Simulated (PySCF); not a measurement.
## Single-point calculation of CHSe

The run: single-point calculation of CHSe, multiplicity 2, SMILES [CH]=[Se]. Method and program: RPA (PBE)/STO-3G, UKS (PySCF 2.14.0).

The geometry comes from this level: GFN2-xTB.

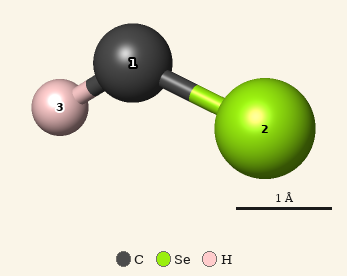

Figure 1. The structure as given in the input (ball-and-stick view, seen at a tilt; atoms are numbered from 1 in the order of the input).

## The input (run.py)
```python
from pyscf import gto, dft
from pyscf.gw.urpa import URPA

system = gto.Mole()
system.atom = [
    ('C', (-0.361730, 0.176040, -0.175970)),
    ('Se', (1.050190, 0.631980, 0.644060)),
    ('H', (-0.688460, -0.808020, -0.468090)),
]
system.basis = 'sto-3g'
system.verbose = 3
system.max_memory = 1860
system.spin = 1
system.build()

calc0 = dft.UKS(system, xc='pbe')
calc0.conv_tol = 1e-10
calc0.grids.level = 5
calc0.kernel()
if not calc0.converged:
    calc0 = calc0.newton().run(calc0.mo_coeff, calc0.mo_occ)

rpa = URPA(calc0, frozen=10)
rpa.kernel()
e_exx = calc0.to_hf().energy_tot(calc0.make_rdm1())
energy = e_exx + rpa.e_corr
print('E(%s) = %.9f' % ('PBE', energy))
```

Machine: 1 thread of Arm Neoverse V1, 24 GiB of memory available, shared host.

Launch command:
```bash
OMP_NUM_THREADS=1 python run.py
```

## What the program printed
```
WARN: HOMO -0.294897513764148 >= LUMO -0.294897513764152

converged SCF energy = -2412.52578804819  <S^2> = 0.75577895  2S+1 = 2.0057706
E(URPA) = -2412.8267996335  E_corr = -0.170775273390796  E_hf = -2412.65602436011
E(PBE) = -2411.575016158
```

## Summary

- outcome: converged
- total energy: −2411.575016 hartree
- SCF energy: −2412.525788 hartree
- correlation energy: −0.170775 hartree
- basis functions: 24
- ⟨S²⟩: 0.756
- wall time: 4.5 s
- peak memory: 0.21 GiB
